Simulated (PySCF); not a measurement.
## Electronic structure of C4H9ClO3Si in real space

```yaml
atoms:
  - { symbol: C, position_ang: [-2.6902, -0.7596, -0.3996] }
  - { symbol: O, position_ang: [-1.5400, -0.1270, -0.9328] }
  - { symbol: C, position_ang: [-0.7221, 0.4591, 0.0196] }
  - { symbol: C, position_ang: [0.3588, 1.2446, -0.7406] }
  - { symbol: O, position_ang: [1.4501, 1.5816, 0.0623] }
  - { symbol: C, position_ang: [2.3662, 0.5027, 0.2531] }
  - { symbol: Si, position_ang: [1.3683, -1.0269, 0.8248] }
  - { symbol: Cl, position_ang: [1.7175, -1.6029, 2.6991] }
  - { symbol: O, position_ang: [-0.1664, -0.5041, 0.8692] }
  - { symbol: H, position_ang: [-2.4128, -1.5625, 0.2881] }
  - { symbol: H, position_ang: [-3.3203, -0.0347, 0.1266] }
  - { symbol: H, position_ang: [-3.2281, -1.1702, -1.2506] }
  - { symbol: H, position_ang: [-1.2993, 1.1315, 0.6790] }
  - { symbol: H, position_ang: [0.6676, 0.6340, -1.6001] }
  - { symbol: H, position_ang: [-0.0737, 2.1786, -1.1032] }
  - { symbol: H, position_ang: [2.9105, 0.3297, -0.6849] }
  - { symbol: H, position_ang: [3.0826, 0.8702, 0.9884] }
  - { symbol: H, position_ang: [1.5224, -2.1378, -0.1104] }
```

Geometry: GFN2-xTB.

These are results of PySCF 2.14.0, PBE0/pcSseg-1, SCF density, gas phase, non-relativistic, not measurements.

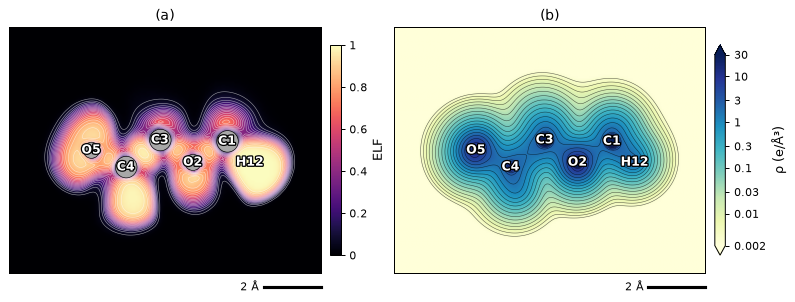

Figure 1. (a) ELF; (b) total electron density on the plane of atoms C1, O2 and C3. Grey discs cover the atomic cores in the ELF map.

Question: What does the map show?

Answer:
- Atoms in the plane: C, O and H.
- C–O (1.39 Å): ρ is about 2.2 e/Å³ halfway, with its minimum of 1.9 e/Å³ about 0.5 Å from C; the ELF peaks at about 0.90 between the atoms; a shared but strongly polarised pair.
- C–C (1.54 Å): ρ at the midpoint is about 1.7 e/Å³; the ELF peaks at about 0.95 between the atoms (localised, covalent bonding).
- C–H (1.09 Å): ρ at the midpoint is about 2 e/Å³; the ELF climbs to about 1 towards the hydrogen, as it does in any bond to H; an ordinary covalent bond to hydrogen.
- C–O (1.42 Å): the density is about 2 e/Å³ at the midpoint, with its minimum of 1.7 e/Å³ about 0.5 Å from C; the ELF peaks at about 0.90 between the atoms (a shared but strongly polarised pair).
- The ELF also peaks beside O2 and O5, away from the bonds: lone-pair regions.

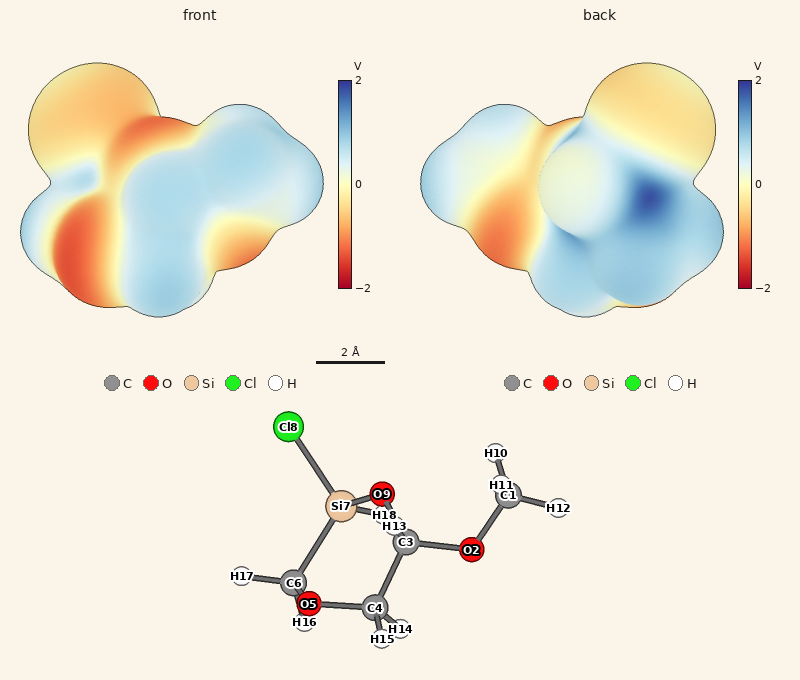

Figure 2. The electrostatic potential painted on the density surface at 0.002 e/bohr³, seen from the front and from behind; the colour scale runs from red (negative) to blue (positive). The bare structure is drawn below in the same view.

Question: Where is the surface potential most negative and most positive?

Answer: The most negative region (about −1.4 V) lies over O5, the most positive (about +1.6 V) over Si7. O5 is a likely acceptor of a hydrogen bond.

Cost: the PBE0/pcSseg-1 NMR shielding run behind this (18 atoms in its input) took 38 s of wall time on one thread of Intel Xeon 6975P-C, with a peak memory of 0.95 GiB. The host was shared with other jobs.
